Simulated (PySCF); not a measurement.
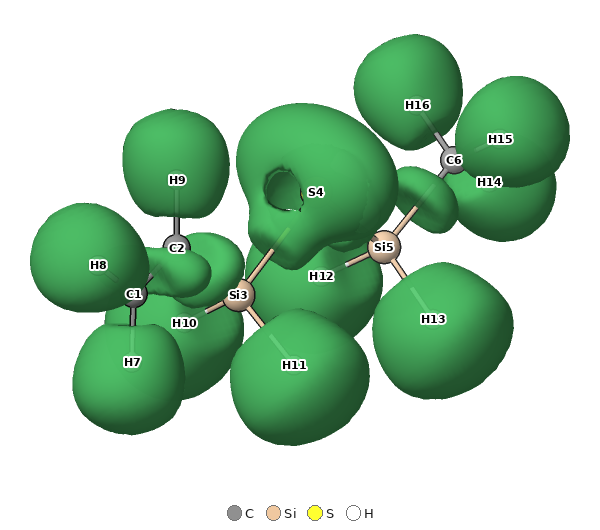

The picture shows: C3H10SSi2 (SMILES C=C[SiH2]S[SiH2]C). Isosurface of the ELF at 0.8 (green), seen at an oblique angle. Only the valence region is drawn (cores and ρ < 0.01 e/Å³ removed).

Geometry: GFN2-xTB.

These are results of PySCF, PBE0/def2-SVPD, SCF density, gas phase, not measurements.

Input file:

```
{"job": {"kind": "uv", "xc": "PBE0", "basis": "def2-SVPD", "nstates": 8, "ntriplets": 3}, "charge": 0, "multiplicity": 1}
C      3.985087     0.372235    -0.142160
C      2.773368     0.399864     0.389651
Si     1.252934    -0.326378    -0.433788
S     -0.393916     0.487432     0.681624
Si    -2.111633    -0.398190    -0.258402
C     -3.615113     0.260570     0.674280
H      4.171766    -0.077126    -1.104437
H      4.846325     0.794923     0.352318
H      2.638166     0.866585     1.358045
H      1.195429    -1.784468    -0.330306
H      1.111186     0.073959    -1.832426
H     -1.978788    -1.849534    -0.148374
H     -2.108564    -0.002319    -1.665370
H     -4.531147    -0.171540     0.283697
H     -3.688318     1.340753     0.586199
H     -3.554382     0.022177     1.732327
```

Launched as:

```sh
OMP_NUM_THREADS=1 python probes_run.py task.json out
```

Describe the localisation domains.

At this value the surface marks out one region between bonded C–C atoms (shared pairs), two regions between bonded C–Si atoms (shared pairs), ten regions around hydrogen nuclei and one region on S in which the atom's valence shell and bonds are merged.

Values along some short contacts:
C–C (1.32 Å): the ELF peaks at about 0.95 between the atoms; a short, multiple covalent bond. C–Si (1.88 Å): the ELF peaks at about 0.95 between the atoms: localised, covalent bonding.

Run time: the TDDFT PBE0/def2-SVPD run behind this (16 atoms in its input) took 32 s (wall time) on one thread of Arm Neoverse V2, with a peak memory of 0.87 GiB. The host was shared with other jobs.
